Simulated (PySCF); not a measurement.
**C2H6B3ClO2: density, localisation and related maps**

Input file:

```
{"job": {"kind": "uv", "xc": "B3LYP", "basis": "def2-SVPD", "nstates": 8, "ntriplets": 3}, "charge": 0, "multiplicity": 1}
B      2.221734    -0.330596    -0.374307
C      0.778409     0.005833     0.171076
C     -0.231286    -1.149225     0.024948
O     -1.485870    -0.870641     0.615933
B     -2.034965     0.348140     0.525341
B     -1.073659     1.491691    -0.274597
Cl    -1.510484     2.991223    -1.042804
O      0.241615     1.216426    -0.371733
H      2.700266    -1.348740    -0.069664
H      2.786455     0.439469    -1.038843
H      0.895924     0.175443     1.258530
H     -0.388548    -1.358870    -1.040007
H      0.164206    -2.045343     0.510140
H     -3.064474     0.434717     1.083822
```

Command:

```sh
OMP_NUM_THREADS=1 python probes_run.py task.json out
```

Geometry: GFN2-xTB.

Method: PySCF, B3LYP/def2-SVPD, SCF density, gas phase.

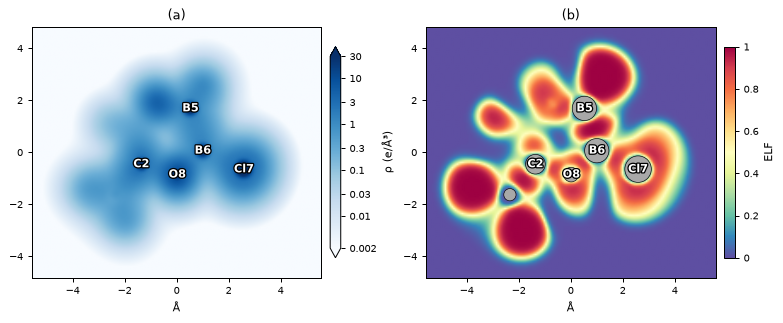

Figure 1. (a) electron density; (b) electron localisation function on the plane of atoms B5, B6 and O8. Grey discs cover the atomic cores in the ELF map.

**Describe what can be read from this map.**

Atoms in the plane: C, B, Cl and O. B–O (1.35 Å): ρ is about 2.2 e/Å³ halfway; the ELF peaks at about 0.90 between the atoms (a polar covalent bond). C–O (1.43 Å): the density is about 2 e/Å³ at the midpoint, with its minimum of 1.6 e/Å³ about 0.5 Å from C; the ELF peaks at about 0.90 between the atoms (a shared but strongly polarised pair). B–B (1.69 Å): ρ is about 1.1 e/Å³ halfway; the ELF peaks at about 1 between the atoms; a covalent bond. B–Cl (1.74 Å): ρ is about 1.4 e/Å³ halfway; the ELF peaks at about 0.90 between the atoms (a polar covalent bond). The ELF also peaks beside Cl7, O8 and O4, away from the bonds: lone-pair regions.

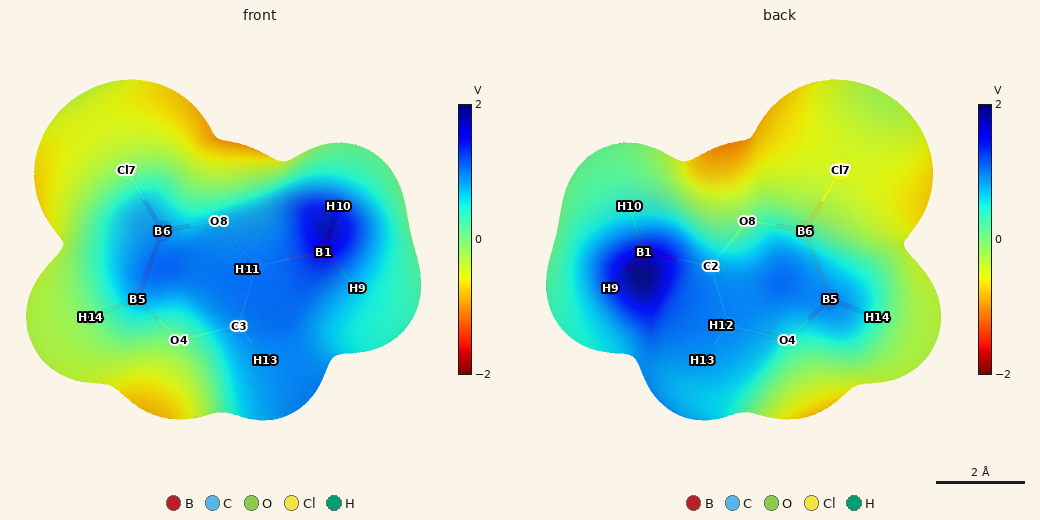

Figure 2. The electrostatic potential painted on the density surface at 0.001 e/bohr³, seen from the front and from behind; the colour scale runs from red (negative) to blue (positive).

**Where is the surface potential most negative and most positive?**

The most negative region (about −1.0 V) lies over O8, the most positive (about +1.9 V) over B1. O8 is a likely acceptor of a hydrogen bond.

**What dipole moment does the calculation give?**

Its dipole moment is 3.24 D.

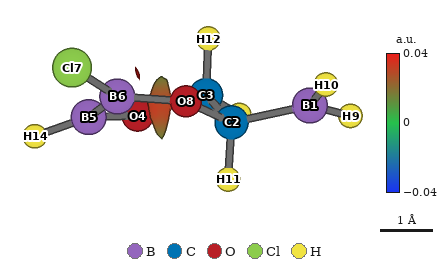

Figure 3. Non-covalent interaction (NCI) plot: the surface where the reduced density gradient is 0.5, for densities under 0.05 a.u., coloured by sign(λ₂)ρ; seen from one side.

**Identify the weak interactions.**

Inside the ring or cage of C2, C3, O4, B5, B6 and O8: steric crowding (red).

Timing: the TDDFT B3LYP/def2-SVPD run behind this (14 atoms in its input) took 66 s on one thread of Arm Neoverse N1, with a peak memory of 0.85 GiB. The host was shared with other jobs, which can slow a run.
